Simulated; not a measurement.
# Ta3Rh: a trial structure relaxed

Aim: relax Ta3Rh from this start, TiAl3 (D0_22) type (I4/mmm, No. 139), and see where it ends.

Method: DFT PBE, scalar-relativistic, plane waves, PAW.

1 further run of the same task is left out (it didn't finish).

## (1) Starting point

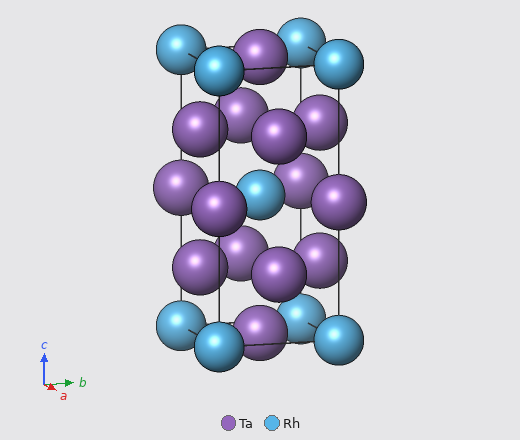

Start, viewed slightly off an axis; tantalum purple, rhodium blue. Atoms on the faces are drawn again on the opposite ones. The cell drawn here is the conventional one.

Coordinates:

```xyz
4
Lattice="-1.9189 1.9189 4.2864 1.9189 -1.9189 4.2864 1.9189 1.9189 -4.2864" Properties=species:S:1:pos:R:3 pbc="T T T"
Ta    0.0000    0.0000    4.2864
Ta    1.9189    0.0000    2.1432
Ta    0.0000    1.9189    2.1432
Rh    0.0000    0.0000    0.0000
```

## (2) A first look at the start

input.yaml

```yaml
crystal:
  lattice:
    - [-1.9189109143, 1.9189109143, 4.2863984059]
    - [1.9189109143, -1.9189109143, 4.2863984059]
    - [1.9189109143, 1.9189109143, -4.2863984059]
  atoms:
    - { symbol: Ta, position: [0.5, 0.5, 0.0] }
    - { symbol: Ta, position: [0.25, 0.75, 0.5] }
    - { symbol: Ta, position: [0.75, 0.25, 0.5] }
    - { symbol: Rh, position: [0.0, 0.0, 0.0] }
basis:
  ecutwfc: 420
kpoints:
  mp_grid: { grid: [6, 6, 6] }
hamiltonian:
  xc: pbe
scf:
  occupations: { method: gaussian, width: 0.1 }
  lower_state_search: "off"
output:
  forces: true
  stress: true
  eigenvalues: true
```

Command:

```bash
$ dft run input.yaml --threads 1 --pin off --max-ram 2560MiB --backend cpu --events-out ev --progress --plain --runs-dir out
```

The program printed, cut to the lines that bear on the results:

```text
Warning: RAYON_NUM_THREADS=1 ignored (pool sized by the plan → 1); use --threads N
[...]
Pseudopotentials: kind: paw
Pseudopotential: Ta, paw, valence charge 13, recommended cutoff 420 eV (normal), Ta.paw
Pseudopotential: Rh, paw, valence charge 17, recommended cutoff 420 eV (normal), Rh.paw
Functional definition: PBE
[...]
Crystal: 4 atoms, lattice volume = 63.134 Å³
Basis set: ecut = 420 eV, 1219 PW (Γ), exchange–correlation on 72×72×72 points (8 copies of the dense FFT grid, shifted against one another)
Bands: 34, of which v1, the nominal top of the filled ones, is band 28 counted from 1 (27 counted from 0)
Symmetry: 16 space group operations
Space group: I4/mmm (ITA 139), of the structure as read, at distance tolerance 4.0e-5 Å
[...]
SCF converged after 6 iterations
Free energy (F): -36199.623092 eV
[...]
E sigma→0 (E₀):  -36199.610135 eV
Entropy (-TS):   -0.025914 eV (-6.479 meV/atom)
Fermi energy:    21.454536 eV
[...]
--- Forces (eV/Å), atoms counted from 1 ---
  atom   1  Ta    -0.00000000     0.00000000    -0.00000000
  atom   2  Ta     0.00000000    -0.00000000     0.00000000
  atom   3  Ta     0.00000000     0.00000000     0.00000000
  atom   4  Rh    -0.00000000     0.00000000     0.00000000
[...]
--- Stress (GPa, compression-positive) ---
       23.339892      -0.000000       0.000000
       -0.000000      23.339892       0.000000
        0.000000      -0.000000      25.853845
  P = ⅓ Tr σ = 24.1779 GPa (241.779 kbar)
--- Band table (eV; the first three rows and the last of 30) ---
[...]
```

Wall time 5.3 s (1 thread of Arm Neoverse N1, shared host); peak memory 0.36 GiB.

The probe gives pressure 24.2 GPa, largest force 0.00 eV/Å, gap on this mesh none (metal). Stress or forces are large, so a loose relaxation on a coarse mesh comes first.

[end of part 1 of 3]
